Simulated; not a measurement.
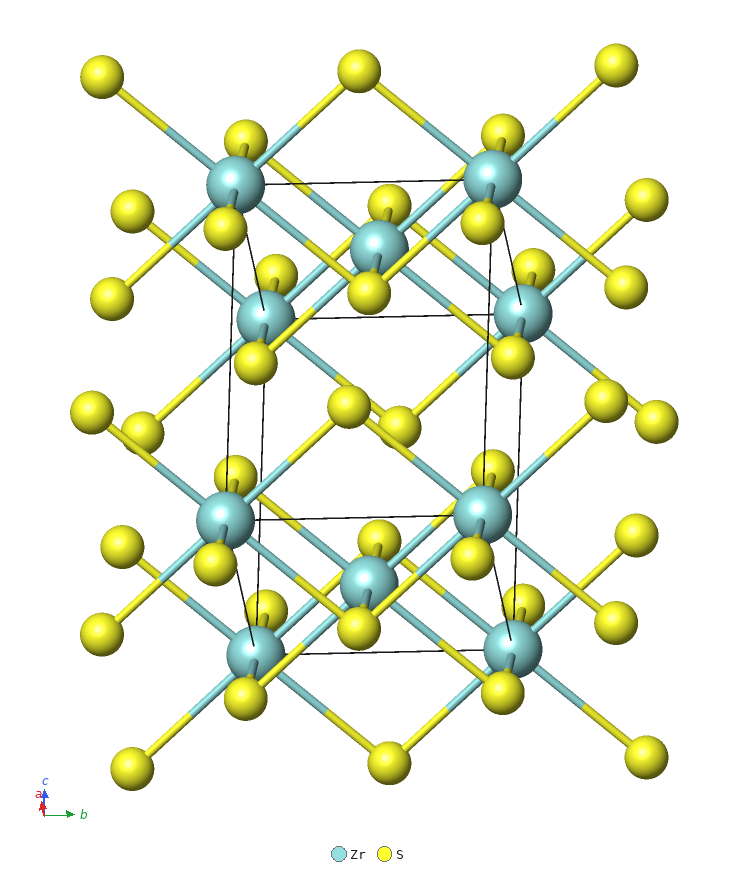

Crystal structure, ball-and-stick style, seen from a general direction. The conventional unit cell is drawn as a box. A few atoms beyond the faces are included.

ZrS2, space group C2/m (No. 12), a = 6.37 Å, b = 3.85 Å, c = 6.35 Å, α = 90.00°, β = 109.53°, γ = 90.00°.

The calculation used DFT, PBE, plane waves, PAW, with 420 eV cutoff, k-points about 0.25 Å⁻¹ apart, Fermi-Dirac smearing of 0.02 eV, no spin polarisation.

Classify it as metallic or gapped, with the value.

Answer. A semiconductor at this level, with a gap of 0.91 eV, indirect; the smallest direct gap is 1.29 eV.

Would the cell expand or shrink if it could?

Answer. The computed pressure is -1.1 GPa (stretched: it would shrink). The stress isn't hydrostatic: its largest component is 4.3 GPa.

It goes back to a structure type filled with these elements by a generator (whether the compound takes this form wasn't checked). The cell was then strained or its atoms displaced on purpose. It went into a calculation with the program.

Time and hardware: the PBE single point behind this (3 atoms in its input) took 1.6 s of wall time on 4 threads (processor not recorded). The command was `dft run input.yaml --threads 4 --pin off --max-ram 3686MiB --backend cpu --events-out ev --progress --plain --runs-dir out`. The program was a development build.
